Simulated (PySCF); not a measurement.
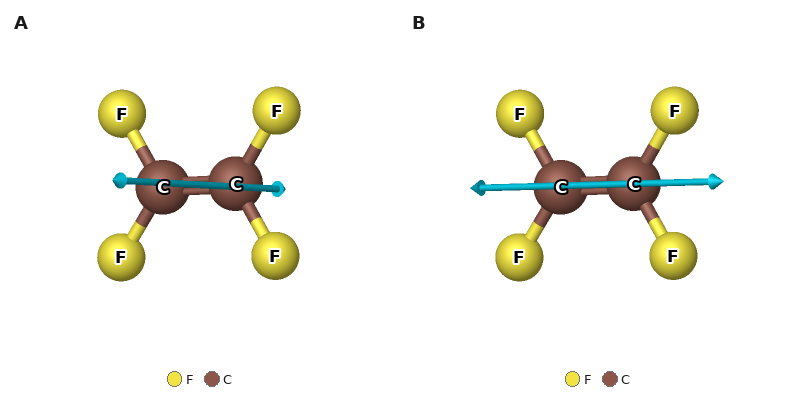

The double arrows show the directions of two transition dipoles from the ground state (lengths mean nothing). Geometry: a frame of a GFN2-xTB molecular-dynamics simulation, not a minimum. Method: TDDFT PBE0/def2-SVPD, vertical, gas phase, core orbitals frozen in the response (PySCF 2.14.0).

**One belongs to singlet state 2 and one to singlet state 4. Which is which?**

A: state 2, 6.95 eV (178 nm), oscillator strength 0.016, mainly HOMO → LUMO+1 (weight 0.93); polarised normal to the molecular plane.
B: state 4, 8.32 eV (149 nm), oscillator strength 0.38, mainly HOMO → LUMO (weight 0.84).

Cost: the TDDFT PBE0/def2-SVPD run behind this (6 atoms in its input) took 3 s of wall time on one thread of AMD EPYC 9R45, with a peak memory of 0.56 GiB. The host was shared, so the time is rough.
